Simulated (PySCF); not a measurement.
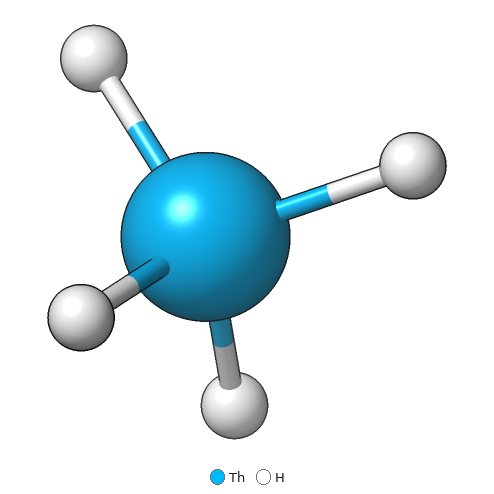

The species is neutral and a spin singlet. The geometry was computed by an optimisation with PBE0/RSC97/def2-TZVP with core potentials. Method: RKS-based PBE0, Th Stuttgart RSC 1997 with ECP60, H def2-TZVP; scalar-relativistic core potentials; density fitting (PySCF 2.14.0).

Computed properties:

The species is ThH4.
- HOMO energy (Kohn–Sham orbital): −7.69 eV
- LUMO energy (Kohn–Sham orbital): −1.71 eV
- HOMO–LUMO gap: 5.98 eV
- mean static polarisability: 66.1 bohr³

The search tried a few shapes and spins; others may lie lower.

Cost: the PySCF run behind this (5 atoms in its input) took 19 s of wall time on 4 threads (processor not recorded).
